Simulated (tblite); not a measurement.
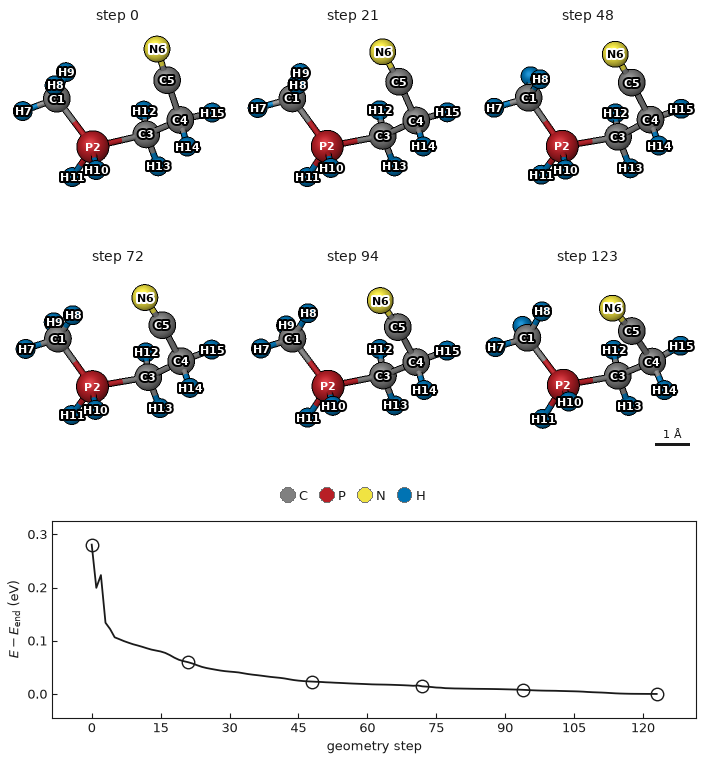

Frames of a relaxation of C4H9NP (charge +1), marked on the history of the run. A ball-and-stick model, seen at a tilt.

Level of theory: GFN2-xTB geometry optimisation, gas phase (tblite 0.8.0). 

Describe the path.

Answer. The atom that moves furthest after the best rigid fit is H8 (0.89 Å). Largest moves by element: H 0.89 Å, N 0.77 Å, C 0.40 Å, P 0.08 Å. Among the contacts that change: P2–H11 1.436 → 1.377 Å, C1–H8 1.126 → 1.093 Å, C1–H7 1.119 → 1.092 Å, P2–C3 1.806 → 1.829 Å. Bond angles that change, for instance: P2–C3–H12 112.2° → 107.3°, P2–C1–H7 105.5° → 109.4°, H7–C1–H8 105.2° → 109.1°. Groups turn about C1–P2 by about 35°. Over 123 geometry steps the energy falls by 0.281 eV. From step 0 to 21: N6 moves most (0.31 Å), energy −0.221 eV. From step 21 to 48: H8 moves most (0.31 Å), energy −0.036 eV. From step 48 to 72: H9 moves most (0.28 Å), energy −0.009 eV. From step 72 to 94: H10 moves most (0.16 Å), energy −0.007 eV. From step 94 to 123: N6 moves most (0.29 Å), energy −0.008 eV.

```tsv
step	E − E(0), eV
0	0.0000
1	-0.0812
2	-0.0572
3	-0.1468
4	-0.1586
5	-0.1741
6	-0.1776
7	-0.1812
8	-0.1843
9	-0.1872
10	-0.1895
16	-0.2034
22	-0.2236
28	-0.2366
34	-0.2431
40	-0.2495
46	-0.2563
52	-0.2590
58	-0.2614
64	-0.2631
69	-0.2646
75	-0.2685
81	-0.2705
87	-0.2713
93	-0.2725
99	-0.2744
105	-0.2756
111	-0.2779
117	-0.2802
123	-0.2806
```
